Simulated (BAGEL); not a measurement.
# GeH3SCl (SMILES [SH][GeH2][Cl]) at 3 levels

Wanted: a comparison of 3 runs (HF/STO-3G, HF/3-21G, HF/aug-cc-pVDZ) of GeH3SCl. 

Program for the calculation: BAGEL 1.2.2.

## (1) The structure to begin with

GeH3SCl has 6 atoms, charge 0, and is taken as a singlet. As SMILES, `[SH][GeH2][Cl]`. The Ge2–H6 distance was set to 1.989 Å, away from the relaxed value.

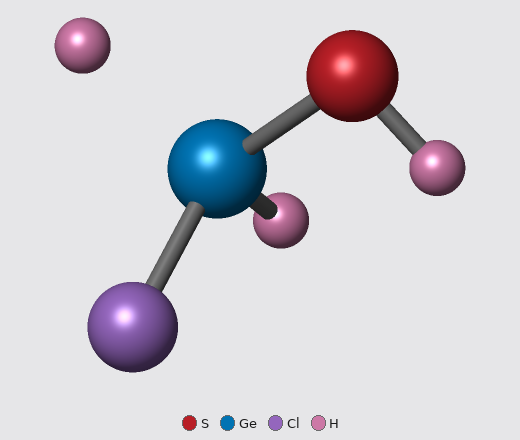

Viewed from a chosen angle; sulfur red, germanium blue, chlorine purple, hydrogen pink.

## (2) A single-point energy at HF/STO-3G (density fitting with qzvpp-jkfit) (run 1)

The input, input.json:

```json
{ "bagel": [

{
  "title": "molecule",
  "basis": "sto-3g",
  "df_basis": "qzvpp-jkfit",
  "angstrom": true,
  "geometry": [
    { "atom": "S", "xyz": [      -1.348137,      -1.234391,      -0.501001 ] },
    { "atom": "Ge", "xyz": [       0.258263,       0.232409,      -0.138601 ] },
    { "atom": "Cl", "xyz": [      -0.534537,       2.236709,      -0.072501 ] },
    { "atom": "H", "xyz": [      -1.507237,      -0.882191,      -1.787501 ] },
    { "atom": "H", "xyz": [       1.287463,       0.224709,      -1.272701 ] },
    { "atom": "H", "xyz": [       1.014100,      -0.173200,       1.655700 ] }
  ]
},

{ "title": "hf" },

{ "title": "print", "file": "orbitals.molden", "orbitals": true }

]}
```

Run with:

```console
$ BAGEL_NUM_THREADS=1 BAGEL input.json > input.out
```

The log of the run:

```text
* using 1 threads per process

  ===============================================================
  ===============================================================

  *** Geometry ***

  { "atom" : "S", "xyz" : [     -2.547610,     -2.332661,     -0.946755 ] },
  { "atom" : "Ge", "xyz" : [      0.488046,      0.439189,     -0.261918 ] },
  { "atom" : "Cl", "xyz" : [     -1.010129,      4.226767,     -0.137007 ] },
  { "atom" : "H", "xyz" : [     -2.848265,     -1.667099,     -3.377887 ] },
  { "atom" : "H", "xyz" : [      2.432952,      0.424638,     -2.405056 ] },
  { "atom" : "H", "xyz" : [      1.916371,     -0.327301,      3.128820 ] },

  Number of auxiliary basis functions:      576

  Since a DF basis is specified, we compute 2- and 3-index integrals:
    o Being stored without compression. Storage requirement is 0.007 GB

  Number of basis functions:       39
  Number of electrons      :       68

    * METHOD: MOLECULE                             0.44

  *** RHF ***

  === Nuclear Repulsion ===
   342.5447004176

      * DIIS with orbital gradients will be used.

  === RHF iteration (sto-3g) ===
      0      -2901.21031514          0.00838043           0.08
      1      -2901.26616911          0.00158756           0.07
      2      -2901.26847968          0.00043136           0.07
      3      -2901.26873006          0.00007238           0.07
      4      -2901.26873745          0.00001193           0.07
      5      -2901.26873764          0.00000206           0.07
      6      -2901.26873765          0.00000057           0.08
      7      -2901.26873765          0.00000011           0.07
      8      -2901.26873765          0.00000003           0.07
      9      -2901.26873765          0.00000001           0.07
    * SCF iteration converged.

    * Permanent dipole moment:
           (   -0.542845,     0.871467,     0.347171) a.u.

    * METHOD: HF                                   0.98

    * METHOD: PRINT                                0.01

  ===============================================================
```

Run time: 1.6 s. Hardware: 1 thread of Arm Neoverse N1, shared host; peak memory 0.085 GiB.

## (3) The energy at HF/3-21G (density fitting with qzvpp-jkfit) (run 2)

The input, input.json:

```json
{ "bagel": [

{
  "title": "molecule",
  "basis": "3-21g",
  "df_basis": "qzvpp-jkfit",
  "angstrom": true,
  "geometry": [
    { "atom": "S", "xyz": [   -1.348137,   -1.234391,   -0.501001 ] },
    { "atom": "Ge", "xyz": [    0.258263,    0.232409,   -0.138601 ] },
    { "atom": "Cl", "xyz": [   -0.534537,    2.236709,   -0.072501 ] },
    { "atom": "H", "xyz": [   -1.507237,   -0.882191,   -1.787501 ] },
    { "atom": "H", "xyz": [    1.287463,    0.224709,   -1.272701 ] },
    { "atom": "H", "xyz": [    1.014100,   -0.173200,    1.655700 ] }
  ]
},
{ "title": "hf" },
{ "title": "print", "file": "orbitals.molden", "orbitals": true }

]}
```

Run with:

```console
$ BAGEL_NUM_THREADS=1 BAGEL input.json > input.out
```

The log of the run:

```text
* using 1 threads per process

  ===============================================================
  ===============================================================

  *** Geometry ***

  { "atom" : "S", "xyz" : [     -2.547610,     -2.332661,     -0.946755 ] },
  { "atom" : "Ge", "xyz" : [      0.488046,      0.439189,     -0.261918 ] },
  { "atom" : "Cl", "xyz" : [     -1.010129,      4.226767,     -0.137007 ] },
  { "atom" : "H", "xyz" : [     -2.848265,     -1.667099,     -3.377887 ] },
  { "atom" : "H", "xyz" : [      2.432952,      0.424638,     -2.405056 ] },
  { "atom" : "H", "xyz" : [      1.916371,     -0.327301,      3.128820 ] },

  Number of auxiliary basis functions:      576

  Since a DF basis is specified, we compute 2- and 3-index integrals:
    o Being stored without compression. Storage requirement is 0.013 GB

  Number of basis functions:       54
  Number of electrons      :       68

    * METHOD: MOLECULE                             0.46

  *** RHF ***

  === Nuclear Repulsion ===
   342.5447004176

      * DIIS with orbital gradients will be used.

  === RHF iteration (3-21g) ===
      0      -2919.88095392          0.00962455           0.11
      1      -2919.93950575          0.00321421           0.11
      2      -2919.94562193          0.00061668           0.11
      3      -2919.94598706          0.00012486           0.11
      4      -2919.94600934          0.00003620           0.11
      5      -2919.94601126          0.00000824           0.11
      6      -2919.94601135          0.00000177           0.11
      7      -2919.94601135          0.00000057           0.11
      8      -2919.94601135          0.00000020           0.11
      9      -2919.94601135          0.00000006           0.11
     10      -2919.94601135          0.00000001           0.11
     11      -2919.94601135          0.00000000           0.11
    * SCF iteration converged.

    * Permanent dipole moment:
           (   -0.764128,     0.491322,     0.644313) a.u.

    * METHOD: HF                                   1.59

    * METHOD: PRINT                                0.01

  ===============================================================
```

It took 2.2 s on 1 thread of Arm Neoverse N1, shared host; peak memory 0.1 GiB.

## (4) The energy at HF/aug-cc-pVDZ (density fitting with qzvpp-jkfit) (run 3)

The input, input.json:

```json
{ "bagel" : [

{
  "title" : "molecule",
  "basis" : "aug-cc-pvdz.json",
  "df_basis" : "qzvpp-jkfit",
  "angstrom" : true,
  "geometry" : [
    { "atom" : "S", "xyz" : [   -1.348137,   -1.234391,   -0.501001 ] },
    { "atom" : "Ge", "xyz" : [    0.258263,    0.232409,   -0.138601 ] },
    { "atom" : "Cl", "xyz" : [   -0.534537,    2.236709,   -0.072501 ] },
    { "atom" : "H", "xyz" : [   -1.507237,   -0.882191,   -1.787501 ] },
    { "atom" : "H", "xyz" : [    1.287463,    0.224709,   -1.272701 ] },
    { "atom" : "H", "xyz" : [    1.014100,   -0.173200,    1.655700 ] }
  ]
},
{ "title" : "hf" },
{ "title" : "print", "file" : "orbitals.molden", "orbitals" : true }

]}
```

The basis set aug-cc-pVDZ is read from a file made from the Basis Set Exchange's data (not shown).

Run with:

```console
$ BAGEL_NUM_THREADS=1 BAGEL input.json > input.out
```

The log of the run:

```text
* using 1 threads per process

  ===============================================================
  ===============================================================

  *** Geometry ***

  { "atom" : "S", "xyz" : [     -2.547610,     -2.332661,     -0.946755 ] },
  { "atom" : "Ge", "xyz" : [      0.488046,      0.439189,     -0.261918 ] },
  { "atom" : "Cl", "xyz" : [     -1.010129,      4.226767,     -0.137007 ] },
  { "atom" : "H", "xyz" : [     -2.848265,     -1.667099,     -3.377887 ] },
  { "atom" : "H", "xyz" : [      2.432952,      0.424638,     -2.405056 ] },
  { "atom" : "H", "xyz" : [      1.916371,     -0.327301,      3.128820 ] },

  Number of auxiliary basis functions:      576

  Since a DF basis is specified, we compute 2- and 3-index integrals:
    o Being stored without compression. Storage requirement is 0.063 GB

  Number of basis functions:      117
  Number of electrons      :       68

    * METHOD: MOLECULE                             0.71

  *** RHF ***

  === Nuclear Repulsion ===
   342.5447004176

      * DIIS with orbital gradients will be used.

  === RHF iteration (aug-cc-pvdz.json) ===
      0      -2934.02290527          0.00977413           0.28
      1      -2934.12557824          0.00498702           0.27
      2      -2934.14872579          0.00103700           0.27
      3      -2934.15014446          0.00022123           0.27
      4      -2934.15021208          0.00007595           0.27
      5      -2934.15022183          0.00001728           0.27
      6      -2934.15022236          0.00000432           0.27
      7      -2934.15022240          0.00000160           0.27
      8      -2934.15022240          0.00000056           0.27
      9      -2934.15022240          0.00000024           0.27
     10      -2934.15022240          0.00000007           0.27
     11      -2934.15022240          0.00000003           0.27
     12      -2934.15022240          0.00000001           0.27
    * SCF iteration converged.

    * Permanent dipole moment:
           (   -0.351666,     0.369356,     0.527649) a.u.

    * METHOD: HF                                   4.03

    * METHOD: PRINT                                0.07

  ===============================================================
```

Wall time 5.1 s (1 thread of Arm Neoverse N1, shared host); peak memory 0.21 GiB.

## (5) Overview of the runs

| run | level | energy (Eh) | dipole moment (D) | HOMO energy (eV) | LUMO energy (eV) | wall time |
| --- | --- | --- | --- | --- | --- | --- |
| 1 | HF/STO-3G (density fitting with qzvpp-jkfit) | -2901.268738 | 2.75 | -7.98 | 7.00 | 1.6 s |
| 2 | HF/3-21G (density fitting with qzvpp-jkfit) | -2919.946011 | 2.83 | -11.17 | 2.25 | 2.2 s |
| 3 | HF/aug-cc-pVDZ (density fitting with qzvpp-jkfit) | -2934.150222 | 1.87 | -10.82 | 0.89 | 5.1 s |

## (6) What came out

| quantity | value |
| --- | --- |
| run 3: total energy | -2934.15022 Eh |
| run 3: dipole moment | 1.87 D |
| run 3: HOMO energy | -10.82 eV |
| run 3: LUMO energy | 0.89 eV |
| run 3: HOMO–LUMO gap | 11.71 eV |

What this shows: The dipole moment (its size) runs from 1.87 D (HF/aug-cc-pVDZ) to 2.83 D (HF/3-21G). The HOMO–LUMO gap runs from 11.71 eV (HF/aug-cc-pVDZ) to 14.98 eV (HF/STO-3G). In run 1 the basis is minimal, so the values are rough. All runs together took 8.9 s, the longest 5.1 s.
